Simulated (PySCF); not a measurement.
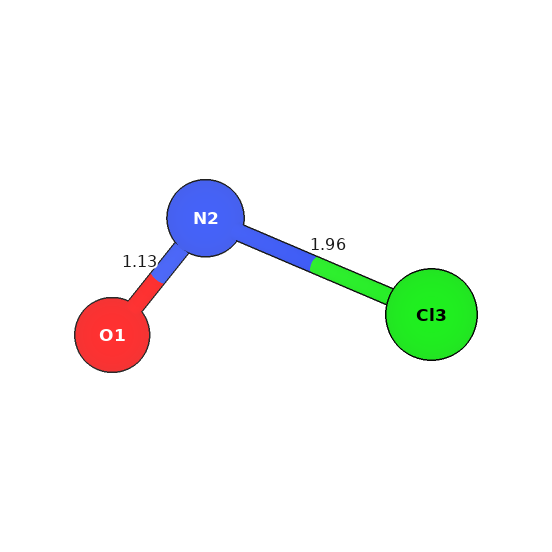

The numbers beside the sticks are distances in Å. Sticks don't show bond order. The computed structure is the end point of a PBE0-D3(BJ)/def2-SVP optimisation. No frequency run is at hand to confirm it as a minimum.

Question: Assign a bond order to each marked bond.

Answer: O1–N2 double; N2–Cl3 single.

Question: Give the structure as SMILES.

Answer: O=NCl

Cost: the PBE0-D3(BJ)/def2-SVP geometry optimisation behind this (3 atoms in its input) took 3.1 s of wall time on one thread of Arm Neoverse V1, with a peak memory of 0.26 GiB. The host was shared with other jobs.
